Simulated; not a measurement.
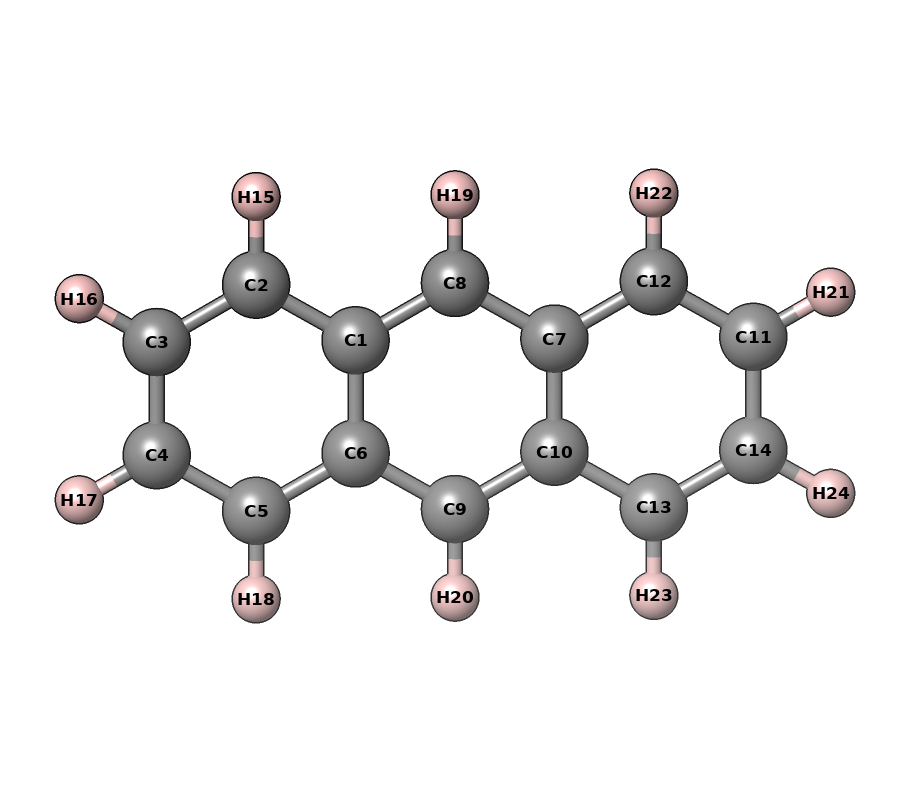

The picture comes from a calculation with the program.

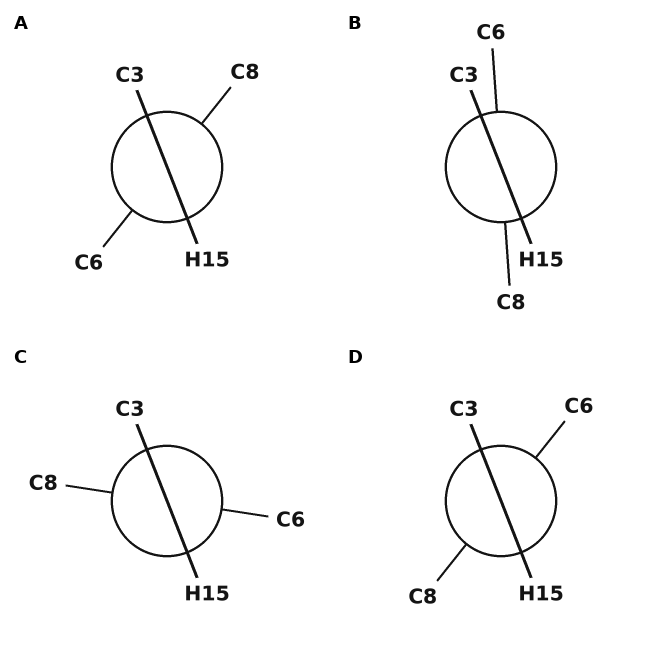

Distant atoms are faded towards the background colour. Bonds that would overlap in a projection are set slightly apart. State: charge +1, doublet. Geometry: a fixed input geometry, not necessarily a minimum.

**Which Newman projection shows the view along C2–C1, with C2 in front?**

B. The torsion angle C3–C2–C1–C6 is 0°, synperiplanar (eclipsed).
